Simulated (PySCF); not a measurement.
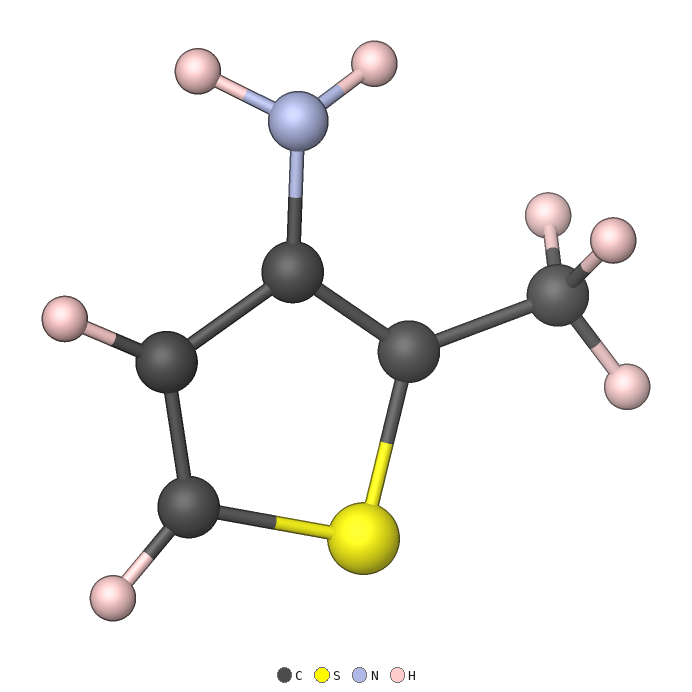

The picture shows a molecular structure as a ball-and-stick model.

Computed geometry: GFN2-xTB optimisation. No frequency run is at hand to confirm it as a minimum.

**What is the molecular formula?**

C₅H₇NS, 14 atoms: 5 carbon, 7 hydrogen, 1 nitrogen and 1 sulfur.

**How many bonds of each kind are drawn?**

5 C–H, 4 C–C, 2 C–S, 2 N–H, 1 C–N.

More results for the same structure follow; atom numbers are the same in all pictures, views and colours differ.

## Dipole moment

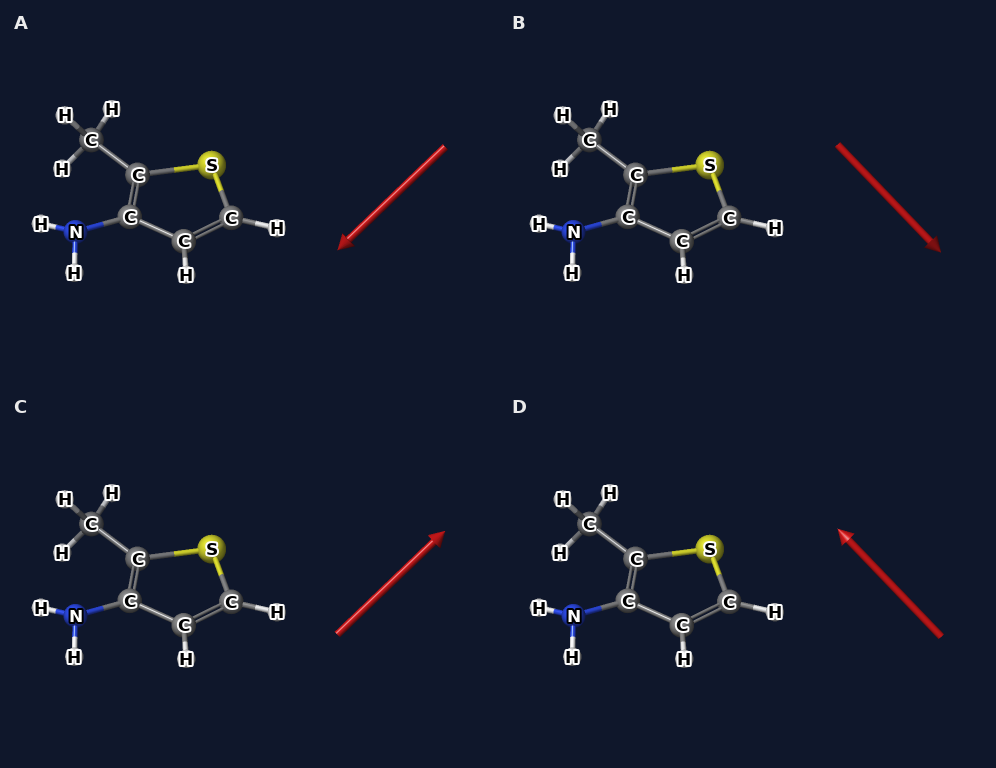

The same molecule four times, each with an arrow. No frequency run is at hand to confirm it as a minimum. Properties computed with B3LYP/pcJ-1, gas phase (PySCF 2.14.0).

**Which arrow points along the dipole moment, from the negative to the positive end?**

A. The dipole moment is 1.89 D.

## Spin–spin coupling

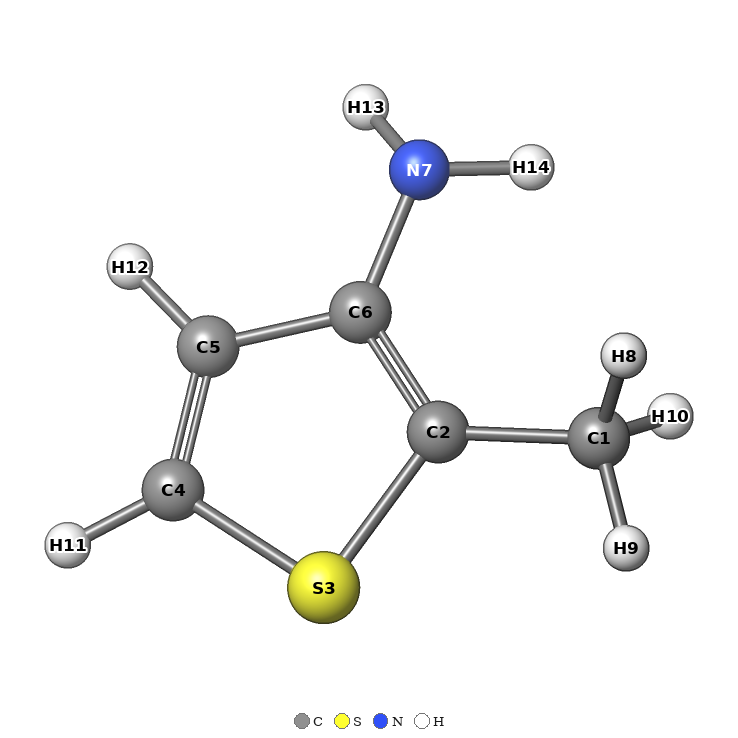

No frequency run is at hand to confirm it as a minimum. Method: B3LYP/pcJ-1 indirect spin-spin coupling, non-relativistic, gas phase (PySCF 2.14.0). Isotopes: 13C, 1H, 15N, 33S.

Give the spin–spin coupling constants of these pairs, with the number of bonds between them: C6/N7, N7/H13, N7/H14, C2/N7, C5/N7, C4/N7, N7/H12.

```csv
pair,bonds apart,J (Hz)
"C6, N7",1,−11.7
"N7, H13",1,−80.2
"N7, H14",1,−79.8
"C2, N7",2,−4.2
"C5, N7",2,−3.8
"C4, N7",3,−2.0
"N7, H12",3,−1.0
```

## Quadrupole coupling

No frequency run is at hand to confirm it as a minimum. Electric field gradients from the ground-state density, B3LYP/pcJ-1 (PySCF 2.14.0), non-relativistic apart from any core potentials.

Give the largest field-gradient component, the quadrupole coupling constant and the asymmetry for 33S at S3 (Q = −67.81 mb), 14N at N7 (Q = 20.44 mb).

```json
{"atom": "S3", "V_zz (a.u.)": "1.885", "e²qQ/h (MHz)": "−30.0", "η": "0.71"}
{"atom": "N7", "V_zz (a.u.)": "−1.135", "e²qQ/h (MHz)": "−5.45", "η": "0.08"}
```

Time and hardware: the B3LYP/pcJ-1 indirect spin-spin coupling run behind this (14 atoms in its input) took 58 s of wall time on one thread of Arm Neoverse V1, with a peak memory of 1 GiB. The host was shared with other jobs, which can slow a run.
